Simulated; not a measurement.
System: Ga2CoS4, space group P-3m1, 7 atoms in the cell, a structure borrowed from another compound, cell charge +1 e.

```
Co Ga S
1.0
     3.61159    0.00000    0.00000
    -1.80580    3.12774    0.00000
     0.00000    0.00000   11.91609
Co Ga S
1 2 4
Direct
  0.00000 0.00000 0.50000
  0.33330 0.66670 0.20920
  0.66670 0.33330 0.79080
  0.33330 0.66670 0.86940
  0.66670 0.33330 0.13060
  0.33330 0.66670 0.39270
  0.66670 0.33330 0.60730
```

Computed with an electronic-structure code: DFT with r2SCAN, PAW plane waves, spin-polarised, 8×8×2 k mesh, 500 eV cutoff, Fermi-Dirac smearing of 0.14 eV.

Predict the main features of the density of states.

There is a gap; over the k points computed it is 1.24 eV. By projected weight, the top eV of the valence band is Co 3d (55 %) and S 3p (45 %); the bottom eV of the conduction band is Co 3d (60 %) and S 3p (35 %). Over the range shown, the centre of the Co 3d weight lies 1.3 eV below the Fermi level, and about 75 % of the shell is filled.

Gaps of Fe, Co and Ni magnets come out somewhat low on these PAW datasets. The run kept no symmetry, so the electronic state (orbital or magnetic order) can be less symmetric than the lattice. The structure was built from a prototype or by substitution, so it need not be a known phase. The cell carries a charge of +1 e on a uniform background.

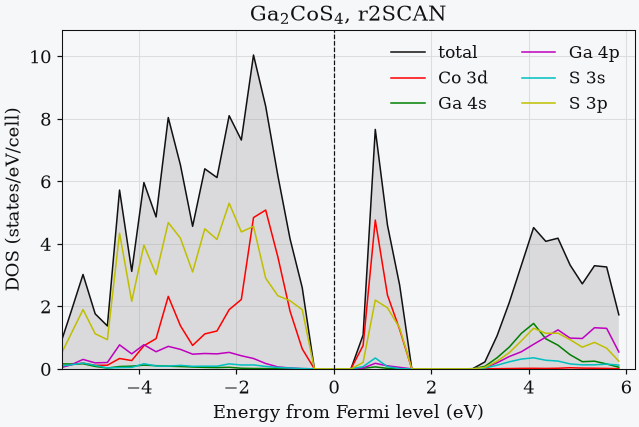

Density of states. Energies are counted from the Fermi level. The partial curves are projected on Löwdin-orthogonalised atomic shells.

The run behind this (7 atoms in its input) took 8.8 min of wall time on one thread (processor not recorded). The program was a development build.
